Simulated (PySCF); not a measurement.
Input

```
{"job": {"kind": "nmr", "xc": "PBE0", "basis": "pcSseg-1"}, "charge": 0, "multiplicity": 1}
C      2.042917     0.056468    -0.188977
C      0.760632    -0.684584     0.037833
O      0.723505    -1.897732     0.228751
N     -0.412692    -0.042112     0.040642
Si    -1.588960    -1.359168     0.349248
Si    -0.649194     1.663596    -0.202995
H      2.874825    -0.641893    -0.143811
H      2.023151     0.538891    -1.163730
H      2.165892     0.824474     0.571584
H     -2.843544    -0.591134     0.341728
H     -1.378201    -1.886470     1.687063
H     -1.592634    -2.267701    -0.784911
H     -0.116821     2.017798    -1.522370
H     -2.083451     1.894525    -0.124581
H      0.070162     2.383031     0.852615
```

Launched as:

```sh
OMP_NUM_THREADS=1 python probes_run.py task.json out
```

Geometry: GFN2-xTB.

Theory: PBE0/pcSseg-1, SCF density, gas phase, non-relativistic (PySCF).

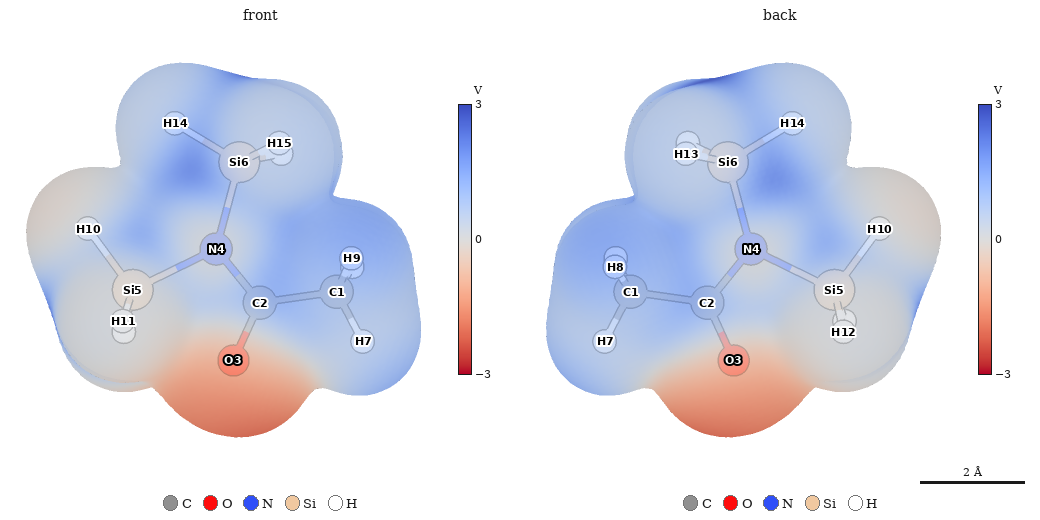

C2H9NOSi2 (SMILES CC(=O)N([SiH3])[SiH3]). The electrostatic potential painted on the density surface at 0.004 e/bohr³, seen from the front and from behind; red is negative and blue positive.

Describe the electrostatic potential map.

The most negative region (about −2.0 V, or −46 kcal/mol for a unit charge) lies over O3, the most positive (about +2.4 V, or +55 kcal/mol for a unit charge) over Si6. O3 is a likely acceptor of a hydrogen bond.

The PBE0/pcSseg-1 NMR shielding run behind this (15 atoms in its input) took 45 s of wall time on one thread of Arm Neoverse N1, with a peak memory of 0.7 GiB. The host was shared, so the time is rough.
